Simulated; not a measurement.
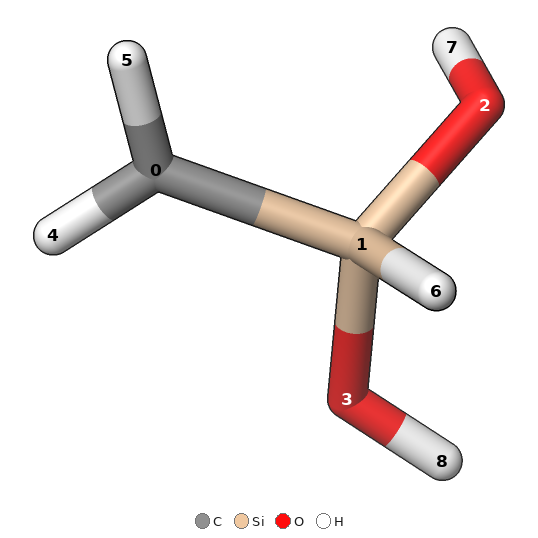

The structure as it stands in the input. Atoms are numbered from 0, in the order of the input.

The calculation was set up as follows.

```yaml
crystal:
  periodic: [false, false, false]
  atoms:
    - {symbol: C, position_ang: [-0.866974, 0.256122, -1.165744]}
    - {symbol: Si, position_ang: [0.239482, 0.271821, 0.295047]}
    - {symbol: O, position_ang: [1.696900, -0.424169, -0.018386]}
    - {symbol: O, position_ang: [-0.609566, -0.508074, 1.468263]}
    - {symbol: H, position_ang: [-1.899926, -0.072422, -1.111062]}
    - {symbol: H, position_ang: [-0.548505, 0.610492, -2.141424]}
    - {symbol: H, position_ang: [0.617381, 1.636953, 0.736083]}
    - {symbol: H, position_ang: [1.685648, -1.292000, -0.425974]}
    - {symbol: H, position_ang: [-0.225940, -0.525021, 2.346096]}
basis:
  gaussian: {orbitals: "6-31G*"}
magnetization: {spin_polarized: true, initial_magnetization: 1}
hamiltonian: {xc: {name: revPBE}, dispersion: d3bj}
md: {timestep: 0.5 fs, n_steps: 30, ensemble: nvt_nose_hoover, temperature: 700, initial_velocities: maxwell_boltzmann, seed: 765}
```

Command:

```sh
dft run in.yaml --threads 4 --pin off --events-out ev --progress --plain --max-ram 10444MiB
```

What the program printed (its end):

```
mean field -13086.34506929 eV, -480.9143110533 hartree, gradient 1.4e-5 eV, S^2 0.753553; 1 other end points of the search recorded, 0 dependent functions left out
the calculation of the forces begins
reference -13086.34510840 eV, -480.9143124903 hartree; 21, 20 occupied and 53, 54 virtual orbitals, 867 factors
md step    30: t =    15.00 fs  T =   372.3 K  F+E_penalty+E_count = -13086.73075663 eV  E_kin = 0.336828 eV  conserved = -13086.39600526 eV  (29 SCF iters)
Total energy: -13086.73079573 eV, -480.9284862383 hartree
Atom 0 at    -0.863240     0.231096    -1.159283 Å, force     0.551969     1.018961    -1.894821 eV/Å
Atom 1 at     0.245700     0.333376     0.301805 Å, force    -0.535679    -2.505040     0.512692 eV/Å
Atom 2 at     1.727564    -0.449451    -0.075959 Å, force    -0.724966    -0.203208     0.069553 eV/Å
Atom 3 at    -0.656385    -0.586514     1.531898 Å, force     1.006819     1.492255    -1.374960 eV/Å
Atom 4 at    -1.825055    -0.200889    -1.449748 Å, force    -0.113288    -0.253115     0.657910 eV/Å
Atom 5 at    -0.432379     0.735201    -2.086781 Å, force    -0.283818    -0.380412     0.862012 eV/Å
Atom 6 at     0.771617     1.684587     0.557479 Å, force    -0.184315     0.447874     0.442028 eV/Å
Atom 7 at     1.528027    -1.371774    -0.379632 Å, force     0.194676     0.470294     0.162113 eV/Å
Atom 8 at    -0.374882    -0.259695     2.400920 Å, force     0.088603    -0.087608     0.563474 eV/Å
Dipole moment:    -0.098642     0.027761    -0.003802 e Å
```

Self-consistency was reached.

Cost: the calculation behind this (9 atoms in its input) took 28 s on 4 threads of AMD EPYC 7R43. The host was shared with other jobs. The program was a development build.
